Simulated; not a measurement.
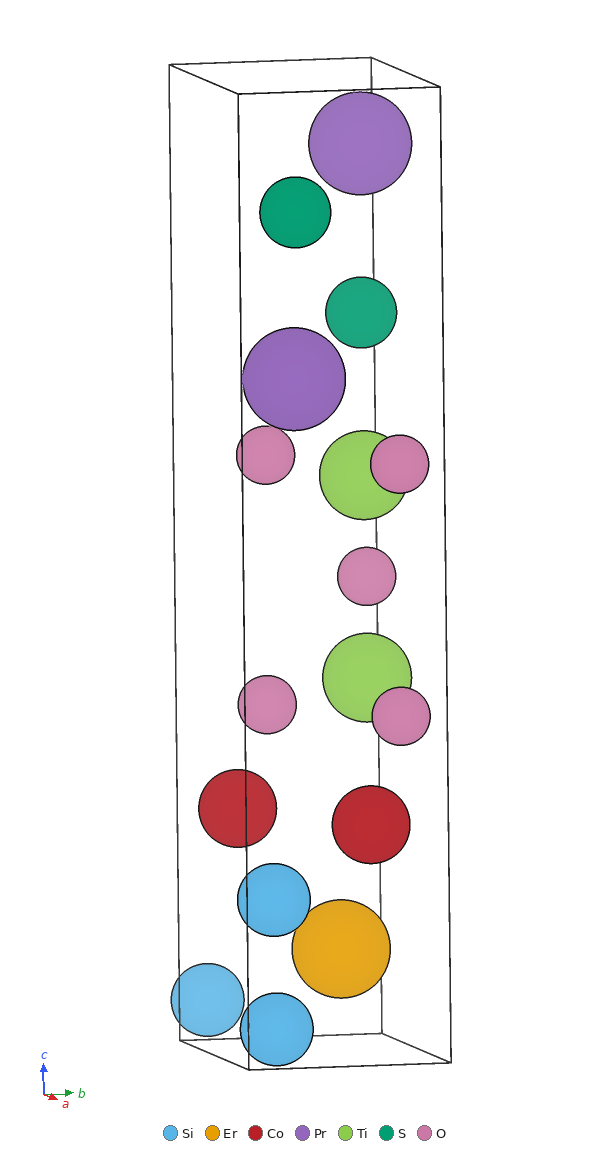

The figure gives a spheres-only picture of the atoms, viewed slightly off an axis. One cell (the run's own, in a reduced setting) is framed, with atoms on its boundary repeated.

```
CELL_PARAMETERS angstrom
-0.01755 -3.81640 -0.06501
3.95652 0.01755 -0.03655
-0.16268 0.28933 18.07941
ATOMIC_POSITIONS crystal
Si 0.92530 0.15801 0.17083
Si 0.93654 0.16138 0.03852
Er 0.42193 0.65943 0.10179
Co 0.40774 0.16000 0.24895
Co 0.91582 0.64631 0.24407
Pr 0.74334 0.34830 0.69760
Pr 0.23499 0.86119 0.92013
Ti 0.25466 0.85943 0.37327
Ti 0.26299 0.85168 0.58101
S 0.75878 0.35829 0.86882
S 0.24824 0.85209 0.74725
O 0.75416 0.85548 0.34876
O 0.26069 0.36190 0.34939
O 0.73911 0.86702 0.60660
O 0.25446 0.36957 0.60476
O 0.25247 0.86346 0.47691
```

Level of theory: DFT, PAW plane waves, PBE. Settings were plane-wave cutoff 420 eV, k-points about 0.33 Å⁻¹ apart, Fermi-Dirac smearing of 0.1 eV, no spin polarisation (a spin-restricted run, not always the ground state).

Q: How charged are the atoms, by the Bader scheme?

A: Pr +1.53 to +1.91 e; Er +1.30 e; Ti +2.16 to +2.20 e; Co +0.06 e; Si -1.02 to -0.27 e; S -1.15 e; O -1.21 to -1.04 e.

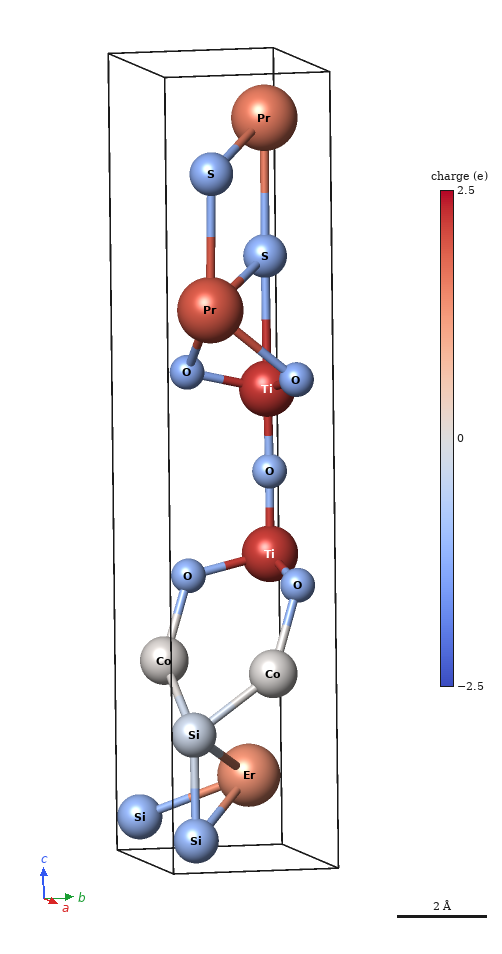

The atoms coloured by those charges.

Where the cell comes from: a stack of two materials, with the atoms shaken. No relaxation was applied. An electronic-structure calculation with the program was run on it.

At this level of theory the cell isn't at rest (forces up to 2.8 eV/Å), so its distances can differ from those at equilibrium, the more so the softer the solid.

The run behind this (16 atoms in its input) took 4.7 min (wall time) on one thread (processor not recorded). The program was a development build.
